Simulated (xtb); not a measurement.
## Geometry relaxation of C3H7BrGe (part 1 of 3)

- system: C3H7BrGe, SMILES [GeH3][C@@H]1C[C@@H]1Br
- method: GFN2-xTB (xtb 6.7.1)

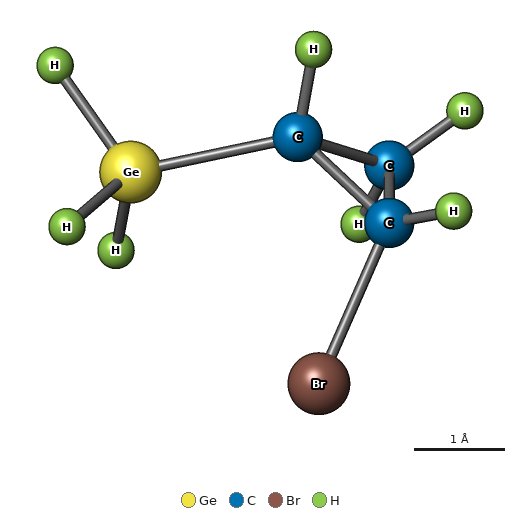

Fig. 1: The input geometry (ball-and-stick view, seen at a tilt). Sticks mark near contacts. Bond lengths as drawn: Br–C 1.97 Å, C–C 1.41 to 1.62 Å, C–Ge 1.95 Å, C–H 1.00 to 1.06 Å and Ge–H 1.40 to 1.63 Å.

Input file (geom.xyz):
```
12

Ge    -0.04934000     1.64469000     0.40512000
C      0.21104000    -0.27723000     0.60849000
C      0.81639000    -1.01951000    -0.69481000
C     -0.53608000    -1.28170000    -0.05021000
Br    -2.08226000    -0.47430000    -0.95721000
H     -1.42057000     2.08690000     1.16192000
H      0.92828000     2.47763000     1.13892000
H     -0.07924000     2.05693000    -0.93758000
H      0.81975000    -0.53998000     1.40260000
H      1.48944000    -1.83102000    -0.59624000
H      0.69868000    -0.52405000    -1.57244000
H     -0.77765000    -2.13132000     0.41927000
```

Hardware: 1 thread of Intel Xeon @ 2.70GHz, 189 GiB of memory available, shared host.

Launch command:
```bash
xtb geom.xyz --chrg 0 --opt crude --gfn 2 --parallel 1 | tee out.txt
```

Output:
```
* xtb version 6.7.1
   ID    Z sym.   atoms
    1   32 Ge     1
    2    6 C      2-4
    3   35 Br     5
    4    1 H      6-12

           -------------------------------------------------
          |                Calculation Setup                |
           -------------------------------------------------

          program call               : xtb geom.xyz --chrg 0 --opt crude --gfn 2 --parallel 1
          coordinate file            : geom.xyz
          omp threads                :                     1

           -------------------------------------------------
          |                 G F N 2 - x T B                 |
           -------------------------------------------------

      * Hamiltonian:
        H0-scaling (s, p, d)           1.850000    2.230000    2.230000
        zeta-weighting                 0.500000
      * Dispersion:
        s8                             2.700000
        a1                             0.520000
        a2                             5.000000
        s9                             5.000000
      * Repulsion:
        kExp                           1.500000    1.000000
        rExp                           1.000000
      * Coulomb:
        alpha                          2.000000
        third order                    shell-resolved
        anisotropic                    true
        a3                             3.000000
        a5                             4.000000
        cn-shift                       1.200000
        cn-exp                         4.000000
        max-rad                        5.000000

          ...................................................
          :                      SETUP                      :
          :.................................................:
          :  # basis functions                  39          :
          :  # atomic orbitals                  37          :
          :  # shells                           19          :
          :  # electrons                        30          :
          :  max. iterations                   250          :
          :  Hamiltonian                  GFN2-xTB          :
          :  restarted?                      false          :
          :  GBSA solvation                  false          :
          :  PC potential                    false          :
          :  electronic temp.          300.0000000     K    :
          :  accuracy                    1.0000000          :
          :  -> integral cutoff          0.2500000E+02      :
          :  -> integral neglect         0.1000000E-07      :
          :  -> SCF convergence          0.1000000E-05 Eh   :
          :  -> wf. convergence          0.1000000E-03 e    :
          :  Broyden damping             0.4000000          :
          :  net charge                          0          :
          :  unpaired electrons                  0          :
          ...................................................

 iter      E             dE          RMSdq      gap      omega  full diag
   1    -16.0374047 -0.160374E+02  0.414E+00    5.12       0.0  T
   2    -16.0685880 -0.311833E-01  0.743E+00    4.73       1.0  T
   3    -16.0772179 -0.862990E-02  0.711E+00    4.74       1.0  T
   4    -16.1012307 -0.240128E-01  0.300E+00    4.74       1.0  T
   5    -16.1223780 -0.211474E-01  0.105E+00    4.70       1.0  T
   6    -16.1240082 -0.163017E-02  0.298E-01    4.73       1.0  T
   7    -16.1240450 -0.368164E-04  0.287E-01    4.71       1.0  T
   8    -16.1241995 -0.154492E-03  0.108E-01    4.70       1.0  T
   9    -16.1242118 -0.122788E-04  0.454E-02    4.70       1.0  T
  10    -16.1242170 -0.523716E-05  0.193E-02    4.69       1.5  T
  11    -16.1242176 -0.575999E-06  0.521E-03    4.69       5.5  T
  12    -16.1242177 -0.376334E-07  0.347E-03    4.69       8.3  T
  13    -16.1242177 -0.178694E-07  0.109E-03    4.69      26.4  T
  14    -16.1242177 -0.244308E-08  0.412E-04    4.69      70.1  T
  15    -16.1242177 -0.116181E-09  0.168E-04    4.69     171.7  T

   *** convergence criteria satisfied after 15 iterations ***

         #    Occupation            Energy/Eh            Energy/eV
      -------------------------------------------------------------
         1        2.0000           -0.8400949             -22.8601
       ...           ...                  ...                  ...
         9        2.0000           -0.4800994             -13.0642
        10        2.0000           -0.4548209             -12.3763
        11        2.0000           -0.4448875             -12.1060
        12        2.0000           -0.4413227             -12.0090
        13        2.0000           -0.4261381             -11.5958
        14        2.0000           -0.4119438             -11.2096
        15        2.0000           -0.4082113             -11.1080 (HOMO)
        16                         -0.2357403              -6.4148 (LUMO)
        17                         -0.1603971              -4.3646
        18                         -0.1314911              -3.5781
        19                         -0.1004761              -2.7341
        20                         -0.0650028              -1.7688
       ...                                ...                  ...
        37                          1.4125854              38.4384
      -------------------------------------------------------------
                  HL-Gap            0.1724711 Eh            4.6932 eV
             Fermi-level           -0.3219758 Eh           -8.7614 eV

 SCC (total)                   0 d,  0 h,  0 min,  0.009 sec
 SCC setup                      ...        0 min,  0.000 sec (  1.317%)
 Dispersion                     ...        0 min,  0.000 sec (  0.580%)
 classical contributions        ...        0 min,  0.000 sec (  0.200%)
 integral evaluation            ...        0 min,  0.001 sec ( 14.845%)
 iterations                     ...        0 min,  0.005 sec ( 53.797%)
 molecular gradient             ...        0 min,  0.003 sec ( 28.079%)
 printout                       ...        0 min,  0.000 sec (  1.080%)

         :::::::::::::::::::::::::::::::::::::::::::::::::::::
         ::                     SUMMARY                     ::
         :::::::::::::::::::::::::::::::::::::::::::::::::::::
         :: total energy             -15.928493476926 Eh    ::
         :: gradient norm              0.172562973033 Eh/a0 ::
         :: HOMO-LUMO gap              4.693176712343 eV    ::
         ::.................................................::
         :: SCC energy               -16.124205376830 Eh    ::
         :: -> isotropic ES            0.003713464359 Eh    ::
         :: -> anisotropic ES          0.002642019590 Eh    ::
         :: -> anisotropic XC          0.003725315850 Eh    ::
         :: -> dispersion             -0.008571941746 Eh    ::
         :: repulsion energy           0.195711899904 Eh    ::
         :: add. restraining           0.000000000000 Eh    ::
         :: total charge               0.000000000000 e     ::
         :::::::::::::::::::::::::::::::::::::::::::::::::::::

      -----------------------------------------------------------
     |                   =====================                   |
     |                        A N C O P T                        |
     |                   =====================                   |
     |               Approximate Normal Coordinate               |
     |                Rational Function Optimizer                |
      -----------------------------------------------------------
      -----------------------------------------------------------
     |                   =====================                   |
     |                        A N C O P T                        |
     |                   =====================                   |
     |               Approximate Normal Coordinate               |
     |                Rational Function Optimizer                |
      -----------------------------------------------------------

          ...................................................
          :                      SETUP                      :
          :.................................................:
          :   optimization level             crude          :
          :   max. optcycles                   200          :
          :   ANC micro-cycles                  20          :
          :   degrees of freedom                30          :
          :.................................................:
          :   RF solver                   davidson          :
          :   write xtbopt.log                true          :
          :   linear?                        false          :
          :   energy convergence         0.5000000E-03 Eh   :
          :   grad. convergence          0.1000000E-01 Eh/α :
          :   maxmium RF displ.          1.0000000          :
          :   Hlow (freq-cutoff)         0.1000000E-01      :
          :   Hmax (freq-cutoff)         5.0000000          :
          :   S6 in model hess.         20.0000000          :
          ...................................................

generating ANC from exact Hessian ...
Using Lindh-Hessian (1995)
 Shifting diagonal of input Hessian by    9.3434090724951648E-003
 Lowest  eigenvalues of input Hessian
    0.000000    0.000000    0.000000    0.000000    0.000000    0.000000
    0.010000    0.010961    0.013033    0.015622    0.018505    0.020832
    0.024164    0.030515    0.034778    0.039948    0.052147    0.067183
 Highest eigenvalues
    0.847967    1.000551    1.261056    1.303245    1.448556    1.784477

........................................................................
.............................. CYCLE    1 ..............................
........................................................................

 iter      E             dE          RMSdq      gap      omega  full diag
   1    -16.1242177 -0.161242E+02  0.566E-05    4.69       0.0  T
   2    -16.1242177 -0.234479E-11  0.593E-05    4.69     486.5  T
   3    -16.1242177 -0.242650E-11  0.463E-05    4.69     623.7  T
     SCC iter.                  ...        0 min,  0.002 sec
     gradient                   ...        0 min,  0.003 sec
 * total energy  :   -15.9284935 Eh     change       -0.2914646E-10 Eh
   gradient norm :     0.1725528 Eh/α   predicted     0.0000000E+00 (-100.00%)
   displ. norm   :     0.3572668 α      lambda       -0.4360912E-01
   maximum displ.:     0.1288503 α      in ANC's #19, #20, #17, ...

........................................................................
.............................. CYCLE    2 ..............................
........................................................................

 iter      E             dE          RMSdq      gap      omega  full diag
   1    -16.1163876 -0.161164E+02  0.942E-01    4.75       0.0  T
   2    -16.1167716 -0.384018E-03  0.623E-01    4.78       1.0  T
   3    -16.1166079  0.163716E-03  0.290E-01    4.77       1.0  T
   4    -16.1168783 -0.270439E-03  0.132E-01    4.78       1.0  T
   5    -16.1168915 -0.132477E-04  0.540E-02    4.78       1.0  T
   6    -16.1169053 -0.137946E-04  0.255E-02    4.78       1.1  T
   7    -16.1169057 -0.376655E-06  0.207E-02    4.78       1.4  T
   8    -16.1169063 -0.603040E-06  0.138E-02    4.78       2.1  T
   9    -16.1169066 -0.322962E-06  0.276E-03    4.78      10.4  T
  10    -16.1169067 -0.123891E-07  0.108E-03    4.78      26.7  T
  11    -16.1169067 -0.635062E-09  0.488E-04    4.78      59.1  T
  12    -16.1169067 -0.331550E-09  0.295E-04    4.78      97.8  T
     SCC iter.                  ...        0 min,  0.004 sec
     gradient                   ...        0 min,  0.003 sec
 * total energy  :   -15.9571666 Eh     change       -0.2867314E-01 Eh
   gradient norm :     0.0652948 Eh/α   predicted    -0.2458770E-01 ( -14.25%)
   displ. norm   :     0.2727209 α      lambda       -0.1003363E-01
   maximum displ.:     0.1432843 α      in ANC's #4, #9, #19, ...

........................................................................
.............................. CYCLE    3 ..............................
........................................................................

 iter      E             dE          RMSdq      gap      omega  full diag
   1    -16.1159773 -0.161160E+02  0.580E-01    4.89       0.0  T
   2    -16.1160804 -0.103137E-03  0.364E-01    4.90       1.0  T
   3    -16.1160144  0.659951E-04  0.179E-01    4.89       1.0  T
   4    -16.1161086 -0.941568E-04  0.658E-02    4.90       1.0  T
   5    -16.1161146 -0.599227E-05  0.334E-02    4.90       1.0  T
   6    -16.1161162 -0.166625E-05  0.232E-02    4.89       1.2  T
   7    -16.1161170 -0.733394E-06  0.155E-02    4.89       1.9  T
   8    -16.1161174 -0.481470E-06  0.680E-03    4.89       4.2  T
   9    -16.1161175 -0.918759E-07  0.291E-03    4.89       9.9  T
  10    -16.1161175 -0.176939E-07  0.158E-03    4.89      18.2  T
  11    -16.1161176 -0.361321E-08  0.673E-04    4.89      42.9  T
  12    -16.1161176 -0.627580E-09  0.272E-04    4.89     106.2  T
     SCC iter.                  ...        0 min,  0.005 sec
     gradient                   ...        0 min,  0.003 sec
 * total energy  :   -15.9623134 Eh     change       -0.5146768E-02 Eh
   gradient norm :     0.0177875 Eh/α   predicted    -0.5389953E-02 (   4.72%)
   displ. norm   :     0.1471895 α      lambda       -0.1013721E-02
   maximum displ.:     0.0841418 α      in ANC's #4, #1, #3, ...

........................................................................
.............................. CYCLE    4 ..............................
........................................................................

 iter      E             dE          RMSdq      gap      omega  full diag
   1    -16.1161552 -0.161162E+02  0.362E-01    4.91       0.0  T
   2    -16.1161685 -0.133166E-04  0.226E-01    4.91       1.0  T
   3    -16.1161570  0.114958E-04  0.587E-02    4.91       1.0  T
   4    -16.1161709 -0.138573E-04  0.200E-02    4.91       1.4  T
   5    -16.1161715 -0.659819E-06  0.105E-02    4.91       2.8  T
   6    -16.1161718 -0.238202E-06  0.307E-03    4.91       9.4  T
   7    -16.1161718 -0.118409E-07  0.164E-03    4.91      17.6  T
   8    -16.1161718 -0.323476E-08  0.103E-03    4.91      28.1  T
   9    -16.1161718 -0.162663E-08  0.447E-04    4.91      64.5  T
  10    -16.1161718 -0.334644E-09  0.288E-04    4.91     100.4  T
     SCC iter.                  ...        0 min,  0.004 sec
     gradient                   ...        0 min,  0.003 sec
 * total energy  :   -15.9627104 Eh     change       -0.3969621E-03 Eh
   gradient norm :     0.0083431 Eh/α   predicted    -0.5178415E-03 (  30.45%)
   displ. norm   :     0.0885279 α      lambda       -0.3492465E-03
   maximum displ.:     0.0557336 α      in ANC's #4, #1, #10, ...

   *** GEOMETRY OPTIMIZATION CONVERGED AFTER 4 ITERATIONS ***

------------------------------------------------------------------------
 total energy gain   :        -0.0342169 Eh      -21.4714 kcal/mol
 total RMSD          :         0.1791356 a0        0.0948 Å
 total power (kW/mol):       -22.4590982 (step)-2582.5835 (real)
------------------------------------------------------------------------

 ANCopt (total)                0 d,  0 h,  0 min,  0.035 sec
 optimizer setup                ...        0 min,  0.000 sec (  0.196%)
 model hessian                  ...        0 min,  0.001 sec (  3.848%)
 ANC generation                 ...        0 min,  0.000 sec (  0.717%)
 coordinate transformation      ...        0 min,  0.000 sec (  0.107%)
 single point calculation       ...        0 min,  0.032 sec ( 91.784%)
 optimization log               ...        0 min,  0.000 sec (  0.944%)
 hessian update                 ...        0 min,  0.000 sec (  0.088%)
 rational function              ...        0 min,  0.000 sec (  1.106%)

================
 final structure:
================
12
 xtb: 6.7.1
Ge          -0.07298702096167        1.67249254201138        0.43921495780974
C            0.34198055234302       -0.23914591089659        0.57696469329176
C            0.74199205491085       -0.99440830824100       -0.66447961214832
C           -0.58584803948340       -1.23053676890055       -0.04054616247028
Br          -2.14045961697165       -0.54718335556641       -0.95940162682905
H           -1.39798579301529        1.95607402705104        1.07962435273514
H            1.00639811666575        2.44437445133840        1.13011026947022
H           -0.11921362504897        2.07580173562162       -0.99664654221386
H            0.82906435257240       -0.56386955759221        1.49632029302710
H            1.48686311102323       -1.77013082996469       -0.57321638629915
H            0.75569650807056       -0.44482282786119       -1.59906222938750
H           -0.82706060010484       -2.17160519699983        0.43894799301419

 Bond Distances (Angstroems)
```

The xtb run behind this (12 atoms in its input) took 0.09 s of wall time on one thread of Intel Xeon at 2.7 GHz. The machine was shared with other jobs.
